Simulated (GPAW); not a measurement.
# 2H-WTe2 monolayer: work function by functional and basis, part 3 of 3

How far do functional and basis move the work function of 2H-WTe2 monolayer? Where a layer proves gapped, the work function hangs on where the smearing puts the Fermi level, and the band edges take its place.

GPAW 26.7.0; GPAW, PAW setups; layer in a repeated cell with vacuum, relaxation of atoms and in-plane cell (the session's first sound run).

So far, upper work function (eV): step 3 (the slab's potential, PBE, GPAW) 4.16; step 6 (self-consistent run: xc = "vdW-DF2", GPAW, PAW setups, GPAW) 4.50; step 7 (OptPBE vdW: xc = "optPBE-vdW", GPAW, PAW setups, GPAW) 4.38; step 8 (self-consistent run: xc = "revPBE") 4.05; step 9 (real-space grid: mode = "fd", PBE, GPAW) 4.16.

## (10) Atomic orbitals: mode = "lcao"

Level of this step: GPAW, PAW setups; slab in vacuum (GPAW).

Atom-centred orbitals end a few angstrom from the surface, which tests how much the density's tail matters.

Contents of run.py:

```python
import json
import numpy as np
from ase import Atoms
from gpaw import GPAW

slab = Atoms(
    ['Te', 'W', 'Te'],
    positions=[
        [-0.00000, 2.04935, 7.00000],
        [0.00000, -0.00000, 8.81240],
        [-0.00000, 2.04935, 10.62479]],
    cell=[[3.54959, -0.0, 0.0], [-1.7748, 3.07404, 0.0], [0.0, 0.0, 17.6248]],
    pbc=[True, True, False])

slab.calc = GPAW(mode='lcao', basis='dzp', h=0.18, xc='PBE', kpts={'size': (9, 9, 1), 'gamma': True},
                 occupations={'name': 'fermi-dirac', 'width': 0.05}, nbands='120%',
                 convergence={'density': 1e-05}, maxiter=200,
                 poissonsolver={'dipolelayer': 'xy'},
                 symmetry={'tolerance': 1e-3}, txt='slab.txt')
result = {}
energy = slab.get_potential_energy()
fermi = slab.calc.get_fermi_level()
v = slab.calc.get_electrostatic_potential().mean((0, 1)) - fermi
n = slab.calc.get_pseudo_density().mean((0, 1))
L = slab.cell[2, 2]
z = np.arange(len(v)) * L / len(v)
low, high = slab.positions[:, 2].min(), slab.positions[:, 2].max()
below, above = np.interp([low - 4.8, high + 4.8], z, v)
slopes = [np.interp(x, z, np.gradient(v, z)) for x in (low - 4.8, high + 4.8)]
eps = np.array([[slab.calc.get_eigenvalues(k, s) for k in range(len(slab.calc.get_ibz_k_points()))]
                for s in range(slab.calc.get_number_of_spins())]) - fermi
top, bottom = eps[eps < 0].max(), eps[eps > 0].min()
dipole = slab.get_dipole_moment()[2]
print(f'energy {energy:.4f} eV, Fermi level {fermi:.4f} eV, dipole {dipole:.5f} e A')
print(f'potential 4.8 A off the faces, from the Fermi level: lower {below:.4f} eV, upper {above:.4f} eV')
print(f'slope of the potential there: lower {slopes[0]:.5f}, upper {slopes[1]:.5f} eV/A')
print(f'nearest levels on the mesh: {top:.4f} and {bottom:.4f} eV')
print('magnetic moment', round(slab.get_magnetic_moment(), 3))
result.update(energy=energy, fermi=fermi, dipole=dipole, below=below, above=above, slopes=slopes, edges=[top, bottom],
              z=z.tolist(), v=v.tolist(), n=n.tolist(), positions=slab.positions.tolist(),
              forces=slab.get_forces(apply_constraint=False).tolist(), moments=slab.get_magnetic_moments().tolist())
json.dump(result, open('result.json', 'w'))
```

On the command line:

```console
$ OMP_NUM_THREADS=1 OPENBLAS_NUM_THREADS=1 python run.py
```

The log of the run:

```text
energy -17.1020 eV, Fermi level -3.9766 eV, dipole -0.00010 e A
potential 4.8 A off the faces, from the Fermi level: lower 3.9759 eV, upper 3.9773 eV
slope of the potential there: lower 0.00000, upper 0.00000 eV/A
nearest levels on the mesh: -0.5302 and 0.5296 eV
magnetic moment 0.0
```

Elapsed: 34 s, on 1 thread of Arm Neoverse V2, shared host; peak memory 0.27 GiB.

Numbers from this step:

| Item | Value |
| --- | --- |
| dipole along the normal | -9.70e-5 e·Å |
| levels nearest the Fermi level on the mesh | -0.5302, 0.5296 eV from the Fermi level |
| upper work function | 3.977 eV |
| lower work function | 3.976 eV |
| upper ionisation energy | 4.507 eV |

The electrostatic potential energy of an electron (without an applied field's), less the Fermi level, planar mean by z:

```
z (Å)  electrostatic potential energy of an electron (without an applied field's), less the Fermi level, planar mean (eV)
    0                                                                                                                3.98
    1                                                                                                                3.98
    2                                                                                                                3.98
    3                                                                                                                3.98
    4                                                                                                                3.97
    5                                                                                                                3.83
    6                                                                                                               0.190
    7                                                                                                               -21.1
    8                                                                                                               -5.62
    9                                                                                                               -17.1
   10                                                                                                               -8.05
   11                                                                                                               -13.5
   12                                                                                                                2.74
   13                                                                                                                3.95
   14                                                                                                                3.98
   15                                                                                                                3.98
   16                                                                                                                3.98
   17                                                                                                                3.98
```

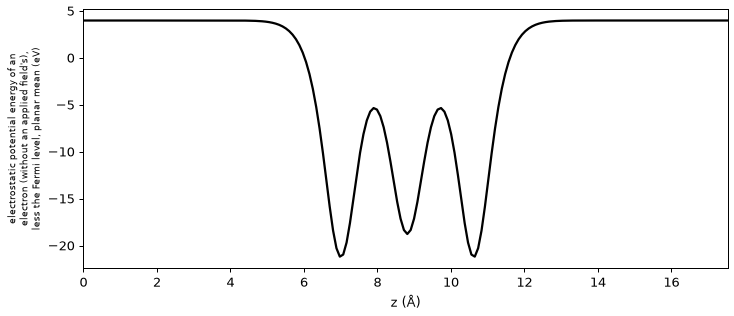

Electrostatic potential energy of an electron (without an applied field's), less the Fermi level, planar mean, plotted against z.

The highest filled level lies 0.530 eV under the Fermi level, so the ionisation energy from the upper face is 3.977 + 0.530 = 4.507 eV, against 4.699 eV in the base run.

## (11) The ladder

Times are for 1 thread of Arm Neoverse V2, shared host. The runs compared:

```
no.         run  upper ionisation energy (eV)  time  memory (GiB)
  1          pw                         4.699  19 s          0.19
  2         LDA                         4.980  18 s          0.19
  3        RPBE                         4.586  20 s           0.2
  4     vdW DF2                         5.048  27 s          0.35
  5  optPBE vdW                         4.926  26 s          0.35
  6      revPBE                         4.591  19 s           0.2
  7          fd                         4.703  40 s          0.37
  8        lcao                         4.507  34 s          0.27
```

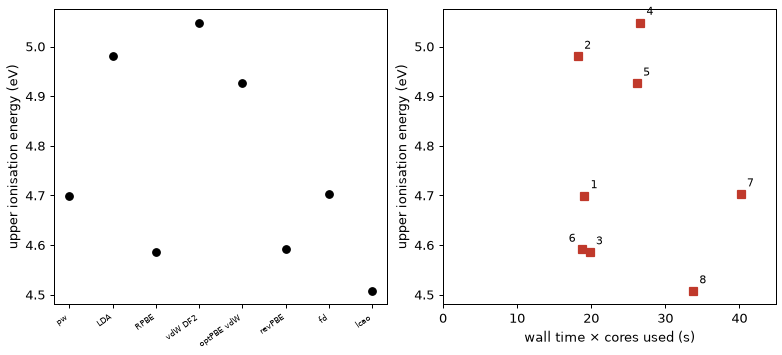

The series as plots; the last panel sets the first result against cost, with the runs numbered as in the table.

## (12) Side by side

Results and costs are gathered.

This step: comparison of work functions, dipole and cost (GPAW 26.7.0).

Ladder, by row:

```
      step  code  work function, upper (eV)  work function, lower (eV)  dipole (e Å)  wall time (s)  peak memory (GiB)  threads
        pw  GPAW                       4.16                      4.159      -5.79e-4          19.08               0.19        1
       LDA  GPAW                      4.446                      4.445      -5.88e-4          18.21               0.19        1
      RPBE  GPAW                      4.046                      4.045      -5.76e-4          19.79                0.2        1
   vdW-DF2  GPAW                      4.503                      4.502      -5.77e-4          26.61               0.35        1
optPBE-vdW  GPAW                      4.385                      4.384      -5.77e-4          26.17               0.35        1
    revPBE  GPAW                      4.051                       4.05      -5.77e-4          18.75                0.2        1
        fd  GPAW                      4.163                      4.162      -9.69e-5          40.17               0.37        1
      lcao  GPAW                      3.977                      3.976      -9.70e-5          33.75               0.27        1
```

## (13) What came out

```json
{"work function, both faces (Fermi level placed in the gap by the smearing)": "4.16 eV", "ionisation energy from the upper face (highest filled level on the mesh)": "4.70 eV", "electron affinity from the upper face (lowest empty Kohn-Sham level on the mesh)": "3.62 eV", "dipole along the normal": "-5.8e-4 e Å, near the numerical noise"}
```

What this shows: With plane waves and PBE the ionisation energy from the upper face is 4.70 eV and the Kohn-Sham electron affinity 3.62 eV. The levels nearest the Fermi level on the mesh lie 1.08 eV apart, so the slab is gapped there: the smearing puts the Fermi level inside the gap, and from either face the ionisation energy is the work function plus 0.54 eV. Both are Kohn-Sham levels on the mesh, and semilocal gaps are too small, so the affinity tends to come out too large and the ionisation energy too small. Work functions of a gapped slab move with the place of the Fermi level in the gap; over the runs without a planted fault the highest filled level on the mesh lies 4.51 (lcao) to 5.05 eV (vdW-DF2) under the upper vacuum level. With elements this heavy, spin-orbit coupling can move band edges by tenths of an eV. The small printed dipole stands for a step of 9.6 meV from the lower to the upper face, and the probes find 1.4 meV; values this small are near the numerical noise of both. The layer's cell and atoms come from the relaxation; spin-orbit coupling and temperature are left out.

[Logs are printed without paths, hosts, clocks, repeated set-up lines and the standing remarks that a program may print on its own settings, such as how far it seeks lower states.]

[Hosts, paths, dates, database ids (printed as entryN), source tags and the programs' standing remarks are cut or masked in the printed files.]
